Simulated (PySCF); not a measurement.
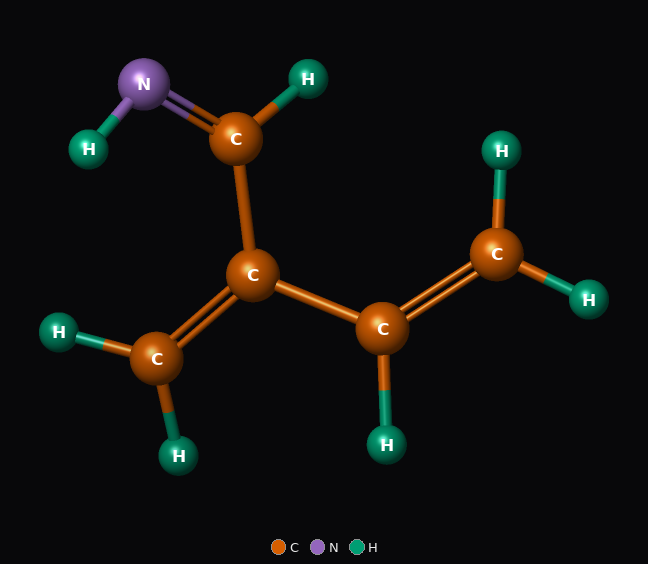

Geometry: a distorted geometry made from a computed GFN2-xTB structure, not a minimum. Properties computed with ωB97X-D/def2-SVPD, gas phase (PySCF 2.14.0). Excitations: vertical, linear response.

Computed properties:

The species is C₅H₇N (`[H]/N=C\C(=C)C=C`).
- dipole moment: 2.44 D
- HOMO energy (Kohn–Sham orbital): −8.67 eV
- LUMO energy (Kohn–Sham orbital): −0.15 eV
- HOMO–LUMO gap: 8.53 eV
- mean static polarisability: 76.3 bohr³
- lowest vertical singlet excitation: 4.64 eV
- its oscillator strength: 0.044
- brightest of the 5 lowest singlets: 5.16 eV
- its oscillator strength: 0.38

The TDDFT wB97X-D/def2-SVPD run behind this (13 atoms in its input) took 16 s on one thread (processor not recorded).
